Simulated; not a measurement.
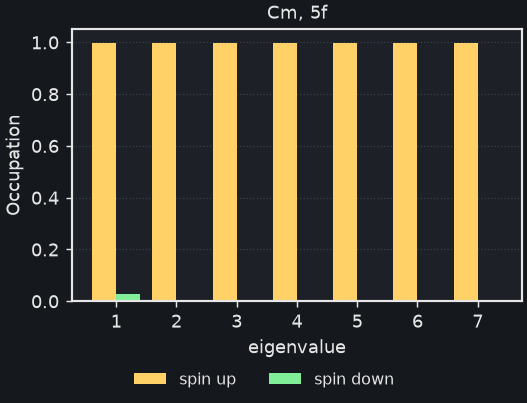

Eigenvalues of the local occupation matrix of the f shell (Löwdin-orthogonalised atomic projectors).

System: CmSe, space group Pm-3m, 2 atoms in the cell, CsCl type.

```cif
data_structure
_symmetry_space_group_name_H-M 'Pm-3m'
_symmetry_Int_Tables_number 221
_cell_length_a 3.5844
_cell_length_b 3.5844
_cell_length_c 3.5844
_cell_angle_alpha 90.000
_cell_angle_beta 90.000
_cell_angle_gamma 90.000
_cell_volume 46.05
loop_
_atom_site_label
_atom_site_type_symbol
_atom_site_symmetry_multiplicity
_atom_site_Wyckoff_symbol
_atom_site_fract_x
_atom_site_fract_y
_atom_site_fract_z
_atom_site_occupancy
Cm1 Cm 1 a 0.00000 0.00000 0.00000 1
Se1 Se 1 b 0.50000 0.50000 0.50000 1
```

Method: DFT PBE+U, scalar-relativistic, plane waves, PAW, Ueff = 4 eV on Cm f, spin-polarised, 6×6×6 k mesh, 420 eV cutoff.

> How many states of the shell are filled, counting eigenvalues over 0.6?

Counting eigenvalues over 0.6 as filled, Cm has 7 filled f states (f⁷), 7 up and 0 down; the eigenvalues sum to 7.0.

The run may have settled in a state above the lowest, so this need not be the ground state. The structure was built from a prototype or by substitution, so it need not be a known phase. Spin-orbit coupling is left out, which matters for Cm.

Timing: the PBE+U single point behind this (2 atoms in its input) took 3.2 s on 4 threads (processor not recorded). The program was a development build.
